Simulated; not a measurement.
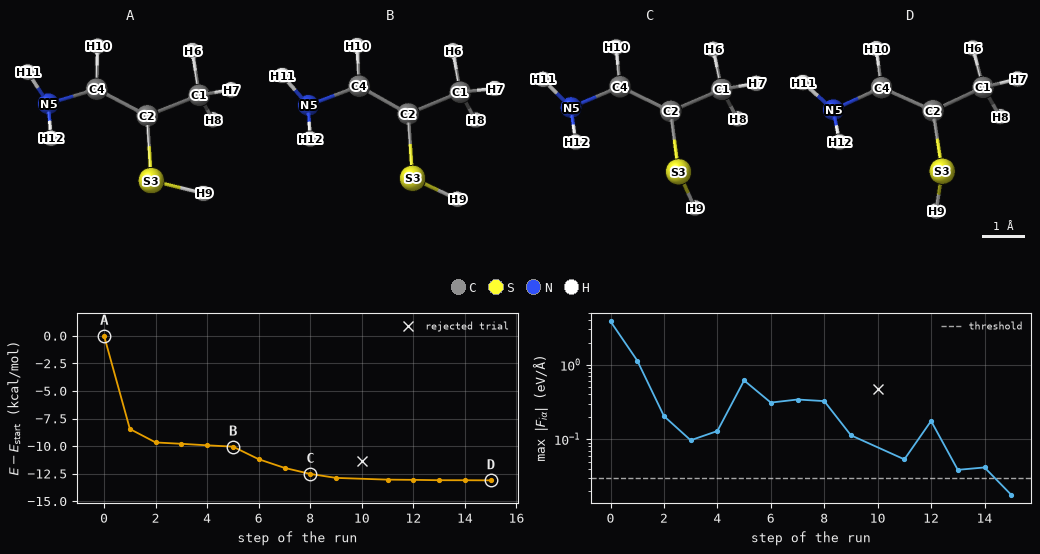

Frames of a relaxation of C3H7NS (coarse preliminary run), marked on the history of the run. The picture is a ball-and-stick view, seen at a tilt.

The start comes from a force field.

Theory: RKS PBE-D4/def2-SVP. Set-up: force threshold 0.03 eV/Å; at most 200 steps.

**What happens along the run?**

H9 moves most after the best rigid fit: 1.24 Å. Largest moves by element: H 1.24 Å, S 0.50 Å, C 0.21 Å, N 0.19 Å. Some distances before and after: C1–H8 1.051 → 1.113 Å, C2–S3 1.732 → 1.794 Å, C1–H6 1.167 → 1.110 Å, C4–N5 1.326 → 1.376 Å. Bond angles that change, for instance: H7–C1–H8 112.7° → 106.4°, H6–C1–H7 103.7° → 108.1°, C2–C4–N5 130.5° → 126.4°. Among other motions, groups turn about C2–S3 by about 80°. After 14 accepted moves (15 points after the start) the energy has fallen by 13.1 kcal/mol. The largest force component goes from 3.8 to 0.018 eV/Å. The line search rejected the trial step at point 10 of the run, counted from 0. The run took 20 s on 4 threads of Arm Neoverse V1, on a shared host. From step 0 to 5: H9 moves most (0.27 Å), energy −10.0 kcal/mol. From step 5 to 8: H9 moves most (0.59 Å), energy −2.47 kcal/mol. From step 8 to 15: H9 moves most (0.45 Å), energy −0.58 kcal/mol.

```csv
step,"E − E(0), kcal/mol","largest force component, eV/Å",note
0,0.00,3.8432,
1,-8.44,1.1434,
2,-9.66,0.2048,
3,-9.79,0.0969,
4,-9.93,0.1291,
5,-10.05,0.6182,
6,-11.19,0.3113,
7,-11.97,0.3423,
8,-12.52,0.3260,
9,-12.88,0.1131,
10,-11.34,0.4757,rejected
11,-13.04,0.0537,
12,-13.06,0.1763,
13,-13.09,0.0388,
14,-13.09,0.0418,
15,-13.10,0.0179,
```
